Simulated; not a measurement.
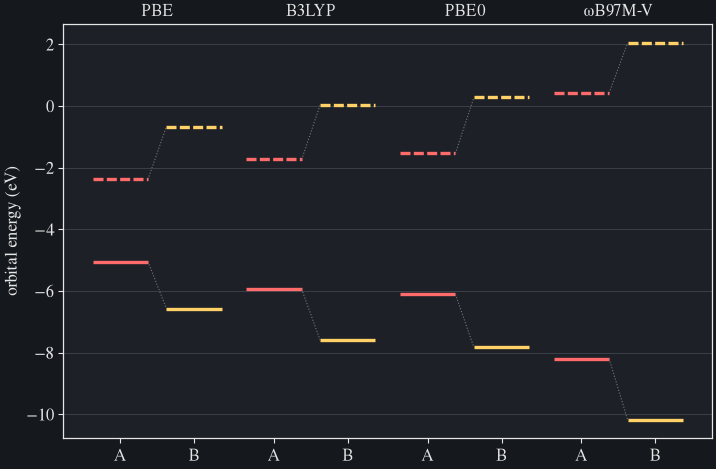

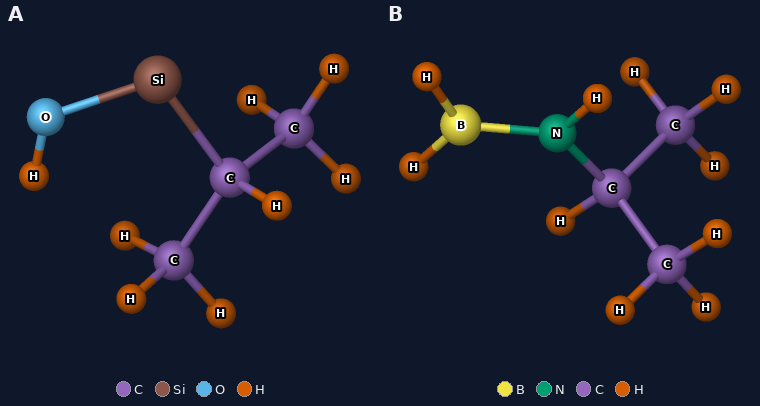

One change: A, C₃H₈OSi (SMILES CC(C)[Si]O), becomes B, C₃H₁₀BN (SMILES BNC(C)C). SiHO (bound through Si) on C is replaced by BNH₃ (bound through N). HOMO (solid) and LUMO (dashed) computed in def2-TZVPP at PBE0-D4/def2-TZVP geometries, both minima by their frequencies, gas phase. Empty levels above zero depend strongly on the basis.

> What does the change do to HOMO and LUMO?

PBE: the HOMO falls by 1.52 eV, the LUMO rises by 1.71 eV, and the separation goes from 2.67 to 5.90 eV. B3LYP: the HOMO falls by 1.65 eV, the LUMO rises by 1.77 eV, and the separation goes from 4.21 to 7.63 eV. PBE0: the HOMO falls by 1.72 eV, the LUMO rises by 1.81 eV, and the separation goes from 4.57 to 8.10 eV. ωB97M-V: the HOMO falls by 1.97 eV, the LUMO rises by 1.62 eV, and the separation goes from 8.62 to 12.21 eV.

> Do the functionals agree on the effect?

They agree on the direction for both levels; the HOMO shift lies between −1.97 and −1.52 eV and the LUMO shift between 1.62 and 1.81 eV, while the separations themselves differ by up to 6.3 eV between functionals.

Note: one conformer of each flexible molecule.
